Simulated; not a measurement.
# Ionisation energy of 1T-CdCl₂ under Ga₂Se₂

1T-CdCl₂ under Ga₂Se₂ between vacuum on both sides (PBE-D3(BJ), 12 × 12 k-points in the plane). The curve is the electrostatic potential energy of an electron, averaged over planes parallel to the surface; zero is the valence edge.

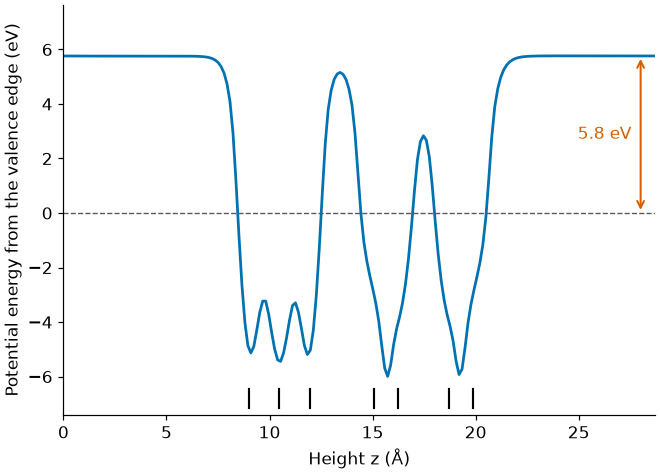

Away from the layers the potential is flat, and its height above the valence edge is the ionisation energy: 5.8 eV on both faces. The ticks at the foot mark the seven atomic layers, 10.9 Å from the first to the last. Near the atoms the curve depends on how their cores are smoothed; only its flat parts count here. PBE puts the valence edge too high as a rule, so measured ionisation energies tend to be larger. Both sheets share one cell in the plane, so at least one of them is strained.

Values given without a source come from calculations.

Cost of the run (SCF, bands and DOS, PBE-D3(BJ), CdGa2Se2Cl2, 7 atoms, k-mesh 12×12×1, cutoff 420 eV): 56 s of wall time on 4 threads of Intel Xeon at 2.50GHz (Skylake/Cascade Lake), shared host.
